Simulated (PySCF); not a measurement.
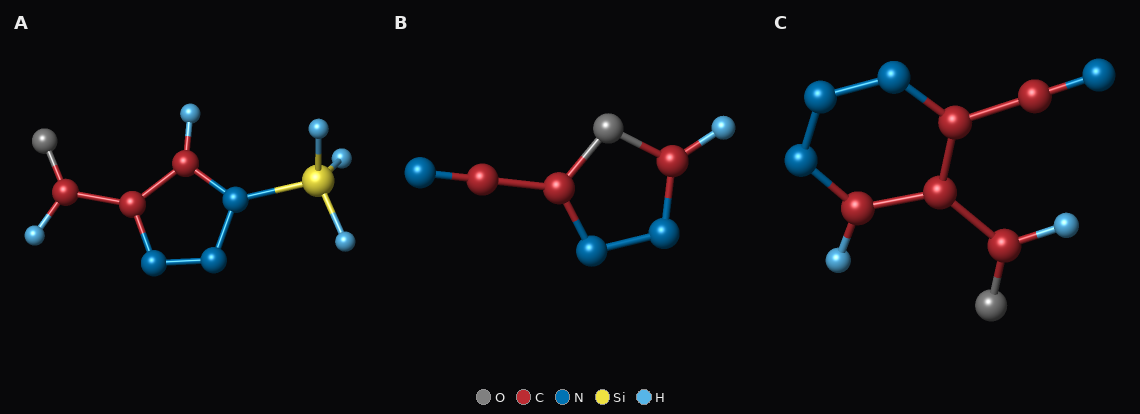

(Drawn from a calculation with PySCF.)

```xyz
12
charge 0, multiplicity 1
N     2.6107    1.7329   -0.8590
C     1.5510    1.3682   -0.6264
C     0.2326    0.9185   -0.3388
N    -0.7650    1.7901   -0.5341
N    -1.9777    1.4572   -0.2963
N    -2.3155    0.2871    0.1338
C    -1.3928   -0.6347    0.3531
C    -0.0360   -0.3774    0.1300
C     1.0112   -1.3973    0.3730
O     0.7770   -2.5014    0.7750
H    -1.7303   -1.5967    0.7131
H     2.0360   -1.0471    0.1505
```

### Which panel shows the molecule in this file?

C. The file holds C5H2N4O, `N#Cc1nnncc1C=O`.

Run times: 3 timed runs behind this (inputs of 8 to 13 atoms) needed 45 s to 2.4 min of wall time each, on one thread (processor not recorded).
